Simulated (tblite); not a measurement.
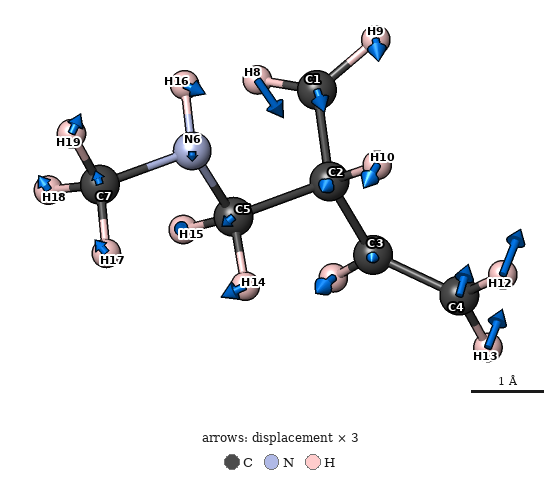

This is a relaxation of C₆H₁₂N (multiplicity 2). The starting structure is drawn; blue arrows show the displacements, magnified 3 times. The two geometries are superimposed by the best rigid fit.

Style: ball-and-stick. Shown at a tilt.

Method: tblite, GFN2-xTB geometry optimisation, gas phase. 

Question: Atoms of which element are displaced furthest, and by how much?

Answer: Hydrogen: up to 0.28 Å, against 0.18 Å for carbon.

Question: What did the optimiser do to the structure, and how much energy did it gain?

Answer: An H atom moves most after the best rigid fit: 0.28 Å. Largest moves by element: H 0.28 Å, C 0.18 Å, N 0.05 Å. Some distances before and after: C–C 1.513 → 1.477 Å, C–C 1.357 → 1.321 Å, C–C 1.492 → 1.511 Å, C–N 1.461 → 1.446 Å. Among the angles between lasting bonds that change: C–C–C 109.3° → 104.7°, C–C–H 106.7° → 110.5°, C–C–N 113.0° → 109.3°. The energy falls by 0.148 eV in 92 geometry steps. Cost: 0.43 s on 1 thread of Arm Neoverse V2 (shared host).
